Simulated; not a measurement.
## Geometry relaxation of Cu16N (part 2 of 2)

The same run, continued: Cu16N (slab, 17 atoms in the cell); DFT PBE, scalar-relativistic, plane waves, PAW, no spin polarisation; cutoff 420 eV, 3×3×1 k-mesh, Fermi–Dirac smearing of 0.1 eV. The input holds or restrains some coordinates. It belongs to a series of runs on one base structure; here: start relaxed.

Geometry of the input (Å; fractional positions):
```
5.1053  0.0000  0.0000
2.5527  4.4213  0.0000
0.0000  0.0000  18.2527
Cu 0.0000  0.0000  0.0548
Cu 0.5000  0.0000  0.0548
Cu 0.0000  0.5000  0.0548
Cu 0.5000  0.5000  0.0548
Cu 0.1667  0.1667  0.1690
Cu 0.6667  0.1667  0.1690
Cu 0.1667  0.6667  0.1690
Cu 0.6667  0.6667  0.1690
Cu -0.1667  0.3333  0.2832
Cu 0.3333  0.3333  0.2832
Cu -0.1667  0.8333  0.2832
Cu 0.3333  0.8333  0.2832
Cu 0.0000  0.0000  0.3973
Cu 0.5000  0.0000  0.3973
Cu 0.0000  0.5000  0.3973
Cu 0.5000  0.5000  0.3973
N  0.7626  0.4894  0.4888
```

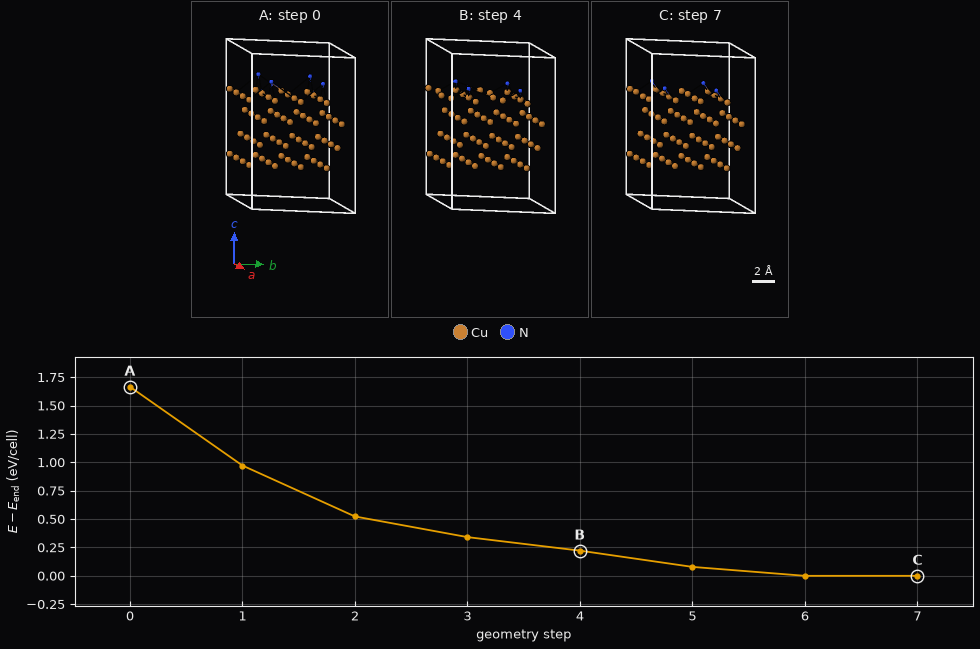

**Figure 1.** Frames of the restrained relaxation (ball-and-stick view of the 2 × 2 repeat of the cell, with the vacuum cut short (origin shifted), seen slightly off an axis) above the curves, on which the letters mark them (the first geometry is step 0 here and step 1 in the log).

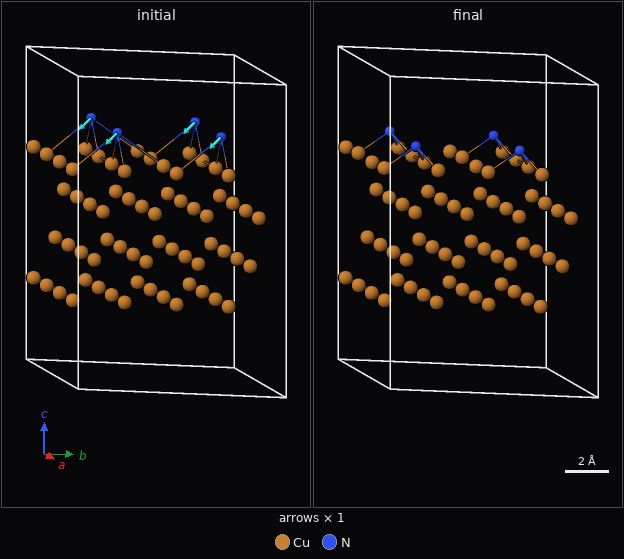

**Figure 2.** Before (left) and after (right) the restrained relaxation, at one scale (ball-and-stick view of the 2 × 2 repeat of the cell, with the vacuum cut short (origin shifted), seen slightly off an axis). The teal arrows give the displacements, at true length. The atom that moves furthest is N17 (0.90 Å). By element the largest moves are N 0.90 Å, Cu 0.09 Å. The cell doesn't change. Among the contacts that change: Cu13–N17 2.733 → 1.824 Å, Cu14–N17 2.809 → 3.117 Å, Cu16–N17 2.125 → 1.822 Å, Cu15–N17 2.080 → 1.822 Å. New near contacts form: Cu13–N17 (2.73 → 1.82 Å). Among the angles that change: Cu13–N17–Cu15 62.3° → 93.0°, Cu15–N17–Cu16 74.7° → 93.7°, Cu16–Cu15–N17 126.6° → 136.9°. After 7 geometry steps the energy has fallen by 1.666 eV per cell of the calculation. Largest force component: 3.9 eV/Å at the start, 0.057 eV/Å at the end. (Atoms are counted from 1 in the order of the input.)

```
SCF converged after 5 iterations
Free energy (F): -106381.262510 eV
Harris-Foulkes:  -106381.262510 eV  (|F-HF|=7.71e-10)
Internal energy: -106380.941994 eV  (E = F + TS)
E sigma→0 (E₀):  -106381.102252 eV
Entropy (-TS):   -0.320516 eV (-18.854 meV/atom)
Fermi energy:    5.180771 eV
--- Per-component energies (eV) ---
  E_band       = -9279.233260
  E_kinetic    = 4919.171047
  E_local      = -411124.385369  (includes V_loc(G=0)·N_el)
  E_nonlocal   = 6287.420482
  E_hartree    = 199902.367410
  E_xc         = -1485.508494
  E_vxc        = -1915.067354  (∫ρ·V_xc dr)
  E_paw        = -26734.570290  (= ΣΔE_a)
  E_vpaw       = -7251.158894  (= ΣTr[D̂ρ^β])
  E_aug_tail   = 0.004453  (compensation charges beyond the density's cutoff)
  E_ewald      = 121854.558767
  E_smearing   = -0.320516  (= −TS)
  E_closure    = 0.000000  (closes the sum)
  Σ components = -106381.262510   (vs F -106381.262510, Δ=0.00e0)
--- Forces (eV/Å), atoms counted from 1 ---
  atom   1  Cu    -0.00004348    -0.01860888     0.00907763
  atom   2  Cu    -0.00000248     0.00154594    -0.02131474
  atom   3  Cu     0.02022261     0.01681939     0.00857548
  atom   4  Cu    -0.02022020     0.01684495     0.00855471
  atom   5  Cu    -0.01392986    -0.00864243     0.00610502
  atom   6  Cu     0.01422623    -0.00893989     0.00612098
  atom   7  Cu    -0.00011181     0.00713914    -0.00549425
  atom   8  Cu     0.00014024     0.01889538    -0.00968627
  atom   9  Cu     0.00019645    -0.00292740     0.03173647
  atom  10  Cu     0.00024235    -0.01076208     0.01583472
  atom  11  Cu     0.00022522     0.01534195     0.00128947
  atom  12  Cu    -0.00020602     0.01578647     0.00087315
  atom  13  Cu     0.00057962    -0.05720749    -0.00717279
  atom  14  Cu     0.00089974     0.00799352    -0.03999953
  atom  15  Cu     0.01776320     0.01327613     0.00537206
  atom  16  Cu    -0.02087528     0.01059348     0.00528714
  atom  17  N      0.00089382    -0.01715949    -0.01515393
  max |Σ_I F_I| component: 1.13e-5 eV/Å
--- Relaxed structure (8 steps of the walk, 8 accepted, 0 SCFs on fresh bases) ---
  F+E_penalty+E_count = -106381.26251017 eV   max|allowed force component| = 5.721e-2 eV/Å
  atoms:
    - { symbol: Cu, position: [0.0, 0.0, 0.0547864] }
    - { symbol: Cu, position: [0.5, 0.0, 0.0547864] }
    - { symbol: Cu, position: [0.0, 0.5, 0.0547864] }
    - { symbol: Cu, position: [0.5, 0.5, 0.0547864] }
    - { symbol: Cu, position: [0.16596321414325216, 0.1682250271575161, 0.16924165721576132] }
    - { symbol: Cu, position: [0.665795153720394, 0.16823048756419307, 0.169241338141698] }
    - { symbol: Cu, position: [0.1657976982951641, 0.66840727542873, 0.16883753098488435] }
    - { symbol: Cu, position: [0.6666740561490293, 0.6666449370931322, 0.16940805646813134] }
    - { symbol: Cu, position: [-0.16796407057449986, 0.3359486425772483, 0.2813507867036614] }
    - { symbol: Cu, position: [0.3306544726559274, 0.3387220928477971, 0.28269040853553046] }
    - { symbol: Cu, position: [-0.16580696630324748, 0.8350148719731423, 0.28295948863349774] }
    - { symbol: Cu, position: [0.3308059981410938, 0.8350209370469591, 0.2829605079436616] }
    - { symbol: Cu, position: [0.001870316157737401, -0.0036789521738038104, 0.40059219772978194] }
    - { symbol: Cu, position: [0.4971202138966766, 0.005863602279763474, 0.3960990688073804] }
    - { symbol: Cu, position: [0.0036741490405967636, 0.5135026536060406, 0.40015652891020426] }
    - { symbol: Cu, position: [0.4830243612606336, 0.5136239698714566, 0.40014656424160117] }
    - { symbol: N, position: [0.8283452188343765, 0.34345866173168604, 0.45457705686822836] }
```

Trajectory as extended XYZ (Å, eV, eV/Å), 8 frames, from step=1 to step=8
```
17
Lattice="5.1053 0.0000 0.0000 2.5527 4.4213 0.0000 0.0000 0.0000 18.2527" Properties=species:S:1:pos:R:3:forces:R:3 step=1 energy=-106379.59642
Cu    0.0000    0.0000    1.0000    0.0002  -0.0369  -0.0257
Cu    2.5527    0.0000    1.0000    0.0013   0.0330   0.0027
Cu    1.2763    2.2107    1.0000    0.0425  -0.0029   0.0022
Cu    3.8290    2.2107    1.0000   -0.0428  -0.0035   0.0021
Cu    1.2763    0.7369    3.0842   -0.0065   0.0096   0.0797
Cu    3.8290    0.7369    3.0842    0.0048   0.0085   0.0775
Cu    2.5527    2.9476    3.0842    0.0004  -0.0019   0.0421
Cu    5.1053    2.9476    3.0842    0.0018  -0.0383   0.1308
Cu    0.0000    1.4738    5.1685   -0.0024  -0.0390  -0.2699
Cu    2.5527    1.4738    5.1685   -0.0020   0.0965   0.0700
Cu    1.2763    3.6844    5.1685    0.0277  -0.0235  -0.0874
Cu    3.8290    3.6844    5.1685   -0.0241  -0.0225  -0.0877
Cu    0.0000    0.0000    7.2527    0.0015   0.2660   0.4533
Cu    2.5527    0.0000    7.2527    0.0051  -0.1930   0.3805
Cu    1.2763    2.2107    7.2527   -0.6091  -0.0675   1.5843
Cu    3.8290    2.2107    7.2527    0.6295  -0.0695   1.5071
N     5.1426    2.1636    8.9227   -0.0281   0.0850  -3.8641
17
Lattice="5.1053 0.0000 0.0000 2.5527 4.4213 0.0000 0.0000 0.0000 18.2527" Properties=species:S:1:pos:R:3:forces:R:3 step=2 energy=-106380.29033
Cu    0.0000    0.0000    1.0000    0.0003  -0.0436  -0.0159
Cu    2.5527    0.0000    1.0000    0.0008   0.0369   0.0179
Cu    1.2763    2.2107    1.0000    0.0474   0.0001   0.0204
Cu    3.8290    2.2107    1.0000   -0.0474  -0.0001   0.0202
Cu    1.2770    0.7366    3.0899    0.0007   0.0082   0.0612
Cu    3.8288    0.7366    3.0896   -0.0018   0.0082   0.0595
Cu    2.5530    2.9473    3.0896    0.0009   0.0015   0.0336
Cu    5.1056    2.9465    3.0923    0.0010  -0.0389   0.0959
Cu    0.0004    1.4725    5.1662   -0.0017  -0.0417  -0.2107
Cu    2.5535    1.4738    5.1767    0.0017   0.0704   0.0349
Cu    1.2787    3.6857    5.1757    0.0155  -0.0192  -0.0496
Cu    3.8282    3.6855    5.1764   -0.0134  -0.0206  -0.0465
Cu    0.0013    0.0154    7.2841    0.0036   0.2924   0.3422
Cu    2.5541   -0.0125    7.2822    0.0048  -0.2273   0.2775
Cu    1.2953    2.2103    7.2511   -0.4183  -0.0441   1.1650
Cu    3.8141    2.2100    7.2560    0.4915  -0.0473   1.1771
N     5.1299    2.1690    8.7284   -0.0855   0.0649  -2.9835
17
Lattice="5.1053 0.0000 0.0000 2.5527 4.4213 0.0000 0.0000 0.0000 18.2527" Properties=species:S:1:pos:R:3:forces:R:3 step=3 energy=-106380.73928
Cu    0.0000    0.0000    1.0000    0.0004  -0.0473  -0.0047
Cu    2.5527    0.0000    1.0000    0.0001   0.0375   0.0312
Cu    1.2763    2.2107    1.0000    0.0491   0.0031   0.0334
Cu    3.8290    2.2107    1.0000   -0.0487   0.0033   0.0329
Cu    1.2781    0.7364    3.0957    0.0143   0.0024   0.0509
Cu    3.8277    0.7365    3.0952   -0.0136   0.0033   0.0497
Cu    2.5532    2.9474    3.0941    0.0012   0.0039   0.0387
Cu    5.1057    2.9437    3.0997   -0.0004  -0.0295   0.0536
Cu    0.0007    1.4700    5.1619    0.0017  -0.0266  -0.0825
Cu    2.5545    1.4772    5.1891    0.0060   0.0407   0.0642
Cu    1.2800    3.6841    5.1823    0.0081  -0.0215   0.0293
Cu    3.8277    3.6835    5.1840   -0.0069  -0.0236   0.0368
Cu    0.0028    0.0389    7.3167    0.0080   0.1774   0.1733
Cu    2.5556   -0.0322    7.3108    0.0064  -0.1466   0.1290
Cu    1.3061    2.2095    7.2854    0.6489   0.0078  -0.0121
Cu    3.8123    2.2088    7.2976   -0.6932   0.0094  -0.0695
N     5.1154    2.1734    8.5341    0.0188   0.0062  -0.5553
17
Lattice="5.1053 0.0000 0.0000 2.5527 4.4213 0.0000 0.0000 0.0000 18.2527" Properties=species:S:1:pos:R:3:forces:R:3 step=4 energy=-106380.92127
Cu    0.0000    0.0000    1.0000    0.0012  -0.0414  -0.0181
Cu    2.5527    0.0000    1.0000   -0.0001   0.0289   0.0054
Cu    1.2763    2.2107    1.0000    0.0447   0.0051   0.0267
Cu    3.8290    2.2107    1.0000   -0.0438   0.0059   0.0251
Cu    1.2816    0.7362    3.0919   -0.0113  -0.0054  -0.0205
Cu    3.8250    0.7363    3.0908    0.0109  -0.0051  -0.0190
Cu    2.5534    2.9534    3.0914    0.0003   0.0023  -0.0144
Cu    5.1058    2.9392    3.0986    0.0000   0.0086  -0.0102
Cu    0.0007    1.4807    5.1368    0.0016  -0.0138  -0.0853
Cu    2.5547    1.4680    5.1585    0.0018   0.0128  -0.0538
Cu    1.2874    3.6945    5.1708   -0.0016  -0.0260   0.0127
Cu    3.8201    3.6939    5.1728    0.0014  -0.0264   0.0160
Cu    0.0015    0.1170    7.3173    0.0049   0.2046   0.3166
Cu    2.5544   -0.0850    7.2977    0.0028  -0.0500   0.0769
Cu    1.3708    2.2211    7.2140    0.3451   0.1266  -0.0200
Cu    3.7405    2.2207    7.2227   -0.3713   0.1281  -0.0591
N     5.1107    2.0739    8.3606    0.0135  -0.3548  -0.1778
17
Lattice="5.1053 0.0000 0.0000 2.5527 4.4213 0.0000 0.0000 0.0000 18.2527" Properties=species:S:1:pos:R:3:forces:R:3 step=5 energy=-106381.04055
Cu    0.0000    0.0000    1.0000    0.0014  -0.0294  -0.0364
Cu    2.5527    0.0000    1.0000    0.0000   0.0188  -0.0344
Cu    1.2763    2.2107    1.0000    0.0364   0.0077   0.0123
Cu    3.8290    2.2107    1.0000   -0.0352   0.0084   0.0105
Cu    1.2817    0.7358    3.0824   -0.0260  -0.0061  -0.0181
Cu    3.8254    0.7359    3.0813    0.0252  -0.0061  -0.0155
Cu    2.5536    2.9591    3.0851   -0.0002   0.0034  -0.0098
Cu    5.1060    2.9396    3.0935    0.0003   0.0362  -0.0046
Cu    0.0011    1.4910    5.1195    0.0011  -0.0087   0.0085
Cu    2.5548    1.4658    5.1326   -0.0042  -0.0249  -0.0657
Cu    1.2929    3.7040    5.1731    0.0004   0.0126  -0.0074
Cu    3.8148    3.7035    5.1752   -0.0001   0.0154  -0.0115
Cu    0.0014    0.1999    7.3861   -0.0018  -0.3437   0.0546
Cu    2.5541   -0.1167    7.3201   -0.0005   0.1312  -0.1012
Cu    1.4293    2.2547    7.1916   -0.5537   0.2079   0.1547
Cu    3.6769    2.2546    7.1953    0.5768   0.2022   0.1620
N     5.1083    1.9103    8.2538   -0.0199  -0.2249  -0.0983
17
Lattice="5.1053 0.0000 0.0000 2.5527 4.4213 0.0000 0.0000 0.0000 18.2527" Properties=species:S:1:pos:R:3:forces:R:3 step=6 energy=-106381.18377
Cu    0.0000    0.0000    1.0000    0.0005  -0.0264  -0.0179
Cu    2.5527    0.0000    1.0000    0.0001   0.0131  -0.0319
Cu    1.2763    2.2107    1.0000    0.0284   0.0147   0.0210
Cu    3.8290    2.2107    1.0000   -0.0279   0.0149   0.0202
Cu    1.2773    0.7390    3.0842   -0.0098   0.0102   0.0004
Cu    3.8288    0.7391    3.0838    0.0098   0.0099   0.0014
Cu    2.5531    2.9600    3.0871   -0.0004  -0.0123  -0.0025
Cu    5.1056    2.9479    3.0958    0.0001   0.0046  -0.0009
Cu    0.0007    1.4876    5.1266   -0.0004  -0.0008   0.0234
Cu    2.5535    1.4744    5.1432   -0.0022   0.0308  -0.0369
Cu    1.2893    3.7044    5.1781    0.0292  -0.0144  -0.0476
Cu    3.8171    3.7043    5.1790   -0.0293  -0.0138  -0.0515
Cu    0.0003    0.0806    7.3925    0.0005  -0.2013  -0.0980
Cu    2.5531   -0.0561    7.2793   -0.0015   0.1957  -0.1160
Cu    1.3841    2.2658    7.2288   -0.2507   0.0741   0.1703
Cu    3.7209    2.2652    7.2291    0.2629   0.0739   0.1775
N     5.1061    1.7108    8.2684   -0.0094  -0.1733  -0.0102
17
Lattice="5.1053 0.0000 0.0000 2.5527 4.4213 0.0000 0.0000 0.0000 18.2527" Properties=species:S:1:pos:R:3:forces:R:3 step=7 energy=-106381.26251
Cu    0.0000    0.0000    1.0000    0.0000  -0.0186   0.0090
Cu    2.5527    0.0000    1.0000    0.0000   0.0016  -0.0213
Cu    1.2763    2.2107    1.0000    0.0202   0.0168   0.0085
Cu    3.8290    2.2107    1.0000   -0.0202   0.0168   0.0085
Cu    1.2767    0.7438    3.0891   -0.0139  -0.0086   0.0061
Cu    3.8285    0.7438    3.0891    0.0142  -0.0089   0.0061
Cu    2.5527    2.9552    3.0817   -0.0001   0.0071  -0.0056
Cu    5.1053    2.9475    3.0922    0.0001   0.0189  -0.0098
Cu    0.0001    1.4853    5.1354    0.0002  -0.0030   0.0317
Cu    2.5527    1.4976    5.1599    0.0002  -0.0107   0.0159
Cu    1.2850    3.6919    5.1648    0.0002   0.0153   0.0013
Cu    3.8204    3.6919    5.1648   -0.0002   0.0158   0.0009
Cu    0.0002   -0.0163    7.3119    0.0006  -0.0579  -0.0075
Cu    2.5529    0.0259    7.2299    0.0009   0.0081  -0.0399
Cu    1.3296    2.2704    7.3039    0.0177   0.0134   0.0057
Cu    3.7771    2.2709    7.3038   -0.0208   0.0108   0.0056
N     5.1057    1.5185    8.2973    0.0009  -0.0166  -0.0149
17
Lattice="5.1053 0.0000 0.0000 2.5527 4.4213 0.0000 0.0000 0.0000 18.2527" Properties=species:S:1:pos:R:3:forces:R:3 step=8 energy=-106381.26251
Cu    0.0000    0.0000    1.0000    0.0000  -0.0186   0.0091
Cu    2.5527    0.0000    1.0000    0.0000   0.0015  -0.0213
Cu    1.2763    2.2107    1.0000    0.0202   0.0168   0.0086
Cu    3.8290    2.2107    1.0000   -0.0202   0.0168   0.0086
Cu    1.2767    0.7438    3.0891   -0.0139  -0.0086   0.0061
Cu    3.8285    0.7438    3.0891    0.0142  -0.0089   0.0061
Cu    2.5527    2.9552    3.0817   -0.0001   0.0071  -0.0055
Cu    5.1053    2.9475    3.0922    0.0001   0.0189  -0.0097
Cu    0.0001    1.4853    5.1354    0.0002  -0.0029   0.0317
Cu    2.5527    1.4976    5.1599    0.0002  -0.0108   0.0158
Cu    1.2850    3.6919    5.1648    0.0002   0.0153   0.0013
Cu    3.8204    3.6919    5.1648   -0.0002   0.0158   0.0009
Cu    0.0002   -0.0163    7.3119    0.0006  -0.0572  -0.0072
Cu    2.5529    0.0259    7.2299    0.0009   0.0080  -0.0400
Cu    1.3296    2.2704    7.3039    0.0178   0.0133   0.0054
Cu    3.7771    2.2709    7.3038   -0.0209   0.0106   0.0053
N     5.1057    1.5185    8.2973    0.0009  -0.0172  -0.0152
```

Key numbers

- outcome: converged under the restraints of the input
- electrons treated: 309
- free energy: −106381.2625 eV
- Fermi energy: 5.181 eV
- final volume: 412.00 Å³
- largest force (length of the vector) at the end, held atoms and coordinates included: 0.058 eV/Å
- hardware: 4 threads of Intel Xeon @ 2.80GHz (Skylake/Cascade Lake), 24 GiB of memory available, shared host
- wall time: 69 s (CPU time 4.4 min)
- peak memory: 1.7 GiB

Remarks

The cell holds an odd number of electrons but the run has no spin polarisation.
